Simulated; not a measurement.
C$_{5}$H$_{7}$BO$_{3}$

```xyz
16

C     0.1012   -1.6960   -0.1405
C    -0.0515   -2.4994    1.0890
C     0.6279   -1.9175    2.0953
C     1.3414   -0.6588    1.6779
C     1.0321   -0.5304    0.1767
B     0.4248    0.8375   -0.3816
O    -0.4446   -1.8828   -1.2179
O     0.6693    1.9925    0.2974
O    -0.3132    0.8378   -1.5166
H    -0.6603   -3.4028    1.1348
H     0.6595   -2.2913    3.1225
H     2.4213   -0.7270    1.8944
H     0.9767    0.2072    2.2575
H     1.9427   -0.6910   -0.4321
H     0.2552    2.7521   -0.1355
H    -0.4706   -0.0827   -1.8157
```

Geometry: B3LYP-D3(BJ)/def2-SVP.

These are results of isolated molecule in a Gaussian basis; Kohn-Sham density functional theory, functional PBE0, not measurements.

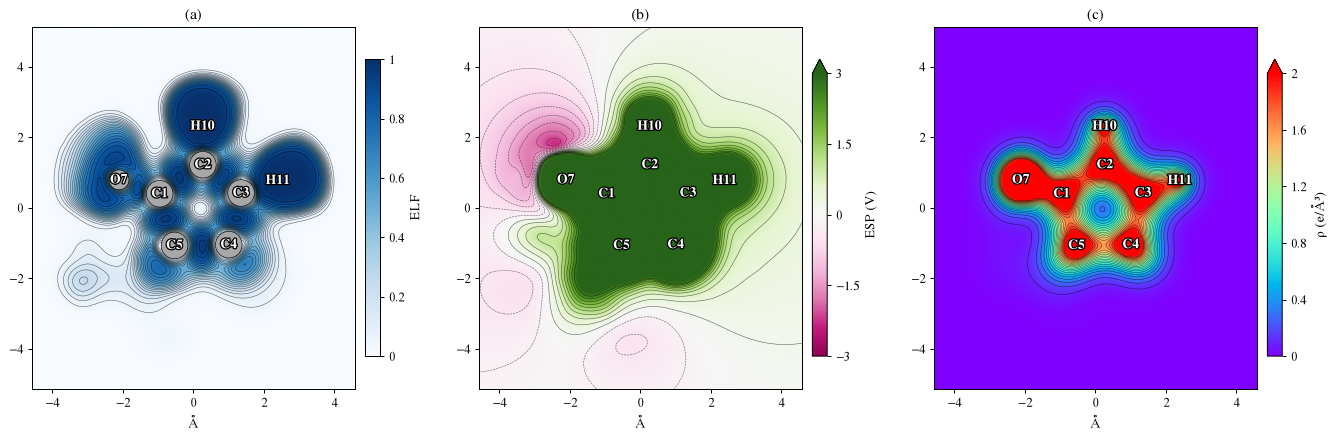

Figure 1. (a) electron localisation function; (b) molecular electrostatic potential; (c) total electron density on the plane of atoms C3, C2 and H10. Grey discs cover the atomic cores in the ELF map.

Q: Read the bonding off the picture.

A: The plane passes through C, O and H nuclei. C–O (1.22 Å): ρ is about 3.2 e/Å³ halfway; the ELF peaks at about 0.90 between the atoms: a multiple bond. C–C (1.35 Å): the density is about 2.3 e/Å³ at the midpoint; the ELF peaks at about 0.95 between the atoms: localised, covalent bonding. C–C (1.48 Å): ρ is about 1.8 e/Å³ halfway; the ELF peaks at about 0.95 between the atoms: a shared electron pair. C–C (1.53 Å): ρ is about 1.7 e/Å³ halfway; the ELF peaks at about 0.95 between the atoms: a shared electron pair. The ELF also peaks beside O7, away from the bonds: lone-pair regions. In this plane, outside the dense part of the molecule, the potential is most negative (−2.3 V) near O7.

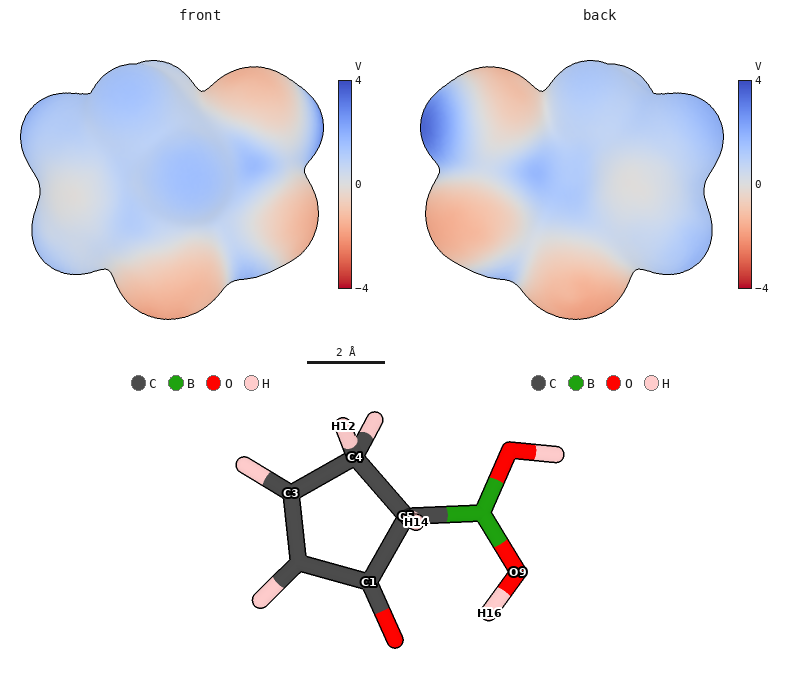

Figure 2. The molecular electrostatic potential painted on the density surface at 0.004 e/bohr³, seen from the front and from behind; red is negative and blue positive. The bare structure is drawn below in the same view.

Q: Which sites attract a positive test charge, and which a negative one?

A: A positive charge is drawn to the negative regions and a negative charge to the positive ones. The most negative region (about −1.8 V) lies over O7, the most positive (about +3.2 V) over H15. O7 is a likely acceptor of a hydrogen bond.

Q: How polar is the molecule by this calculation?

A: Its dipole moment is 3.21 D.

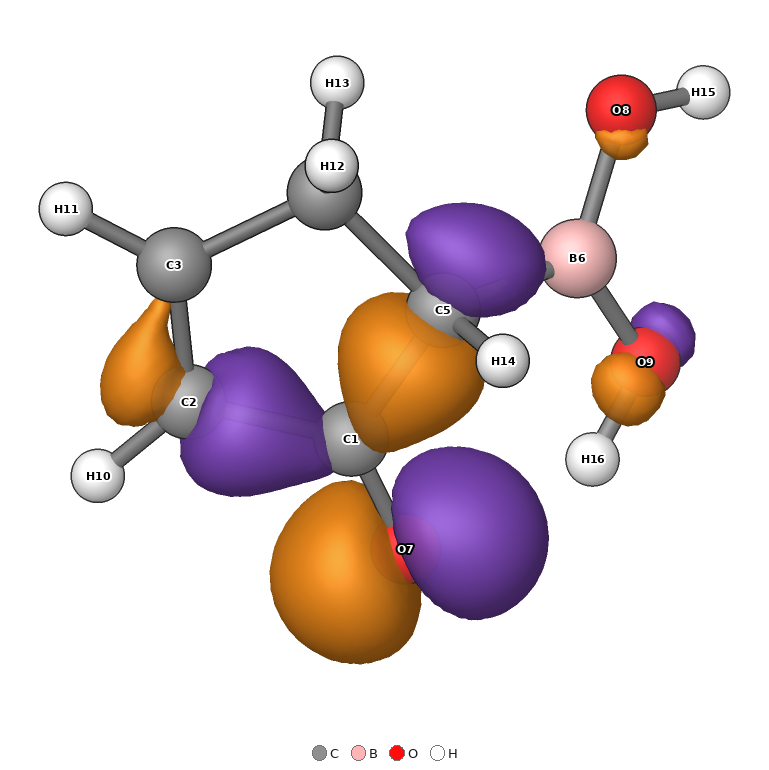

Figure 3. The HOMO at ±0.15 Å⁻³ᐟ² (orange and purple are the two phases), seen at a tilt.

Q: Describe this orbital and give its energy.

A: By Hirshfeld shares it lies mainly on O7 (about 55 %), C1 (about 10 %), C5 (about 10 %) and C2 (about 10 %). Its energy is −7.59 eV.

Timing: the run behind this (16 atoms in its input) took 9.3 s of wall time on 4 threads of Arm Neoverse V1. Launch command: `dft run input.yaml --threads 4 --pin off --max-ram 7830MiB --events-out events.jsonl --progress --plain --runs-dir runs`. The host was shared, and the program was a development build.
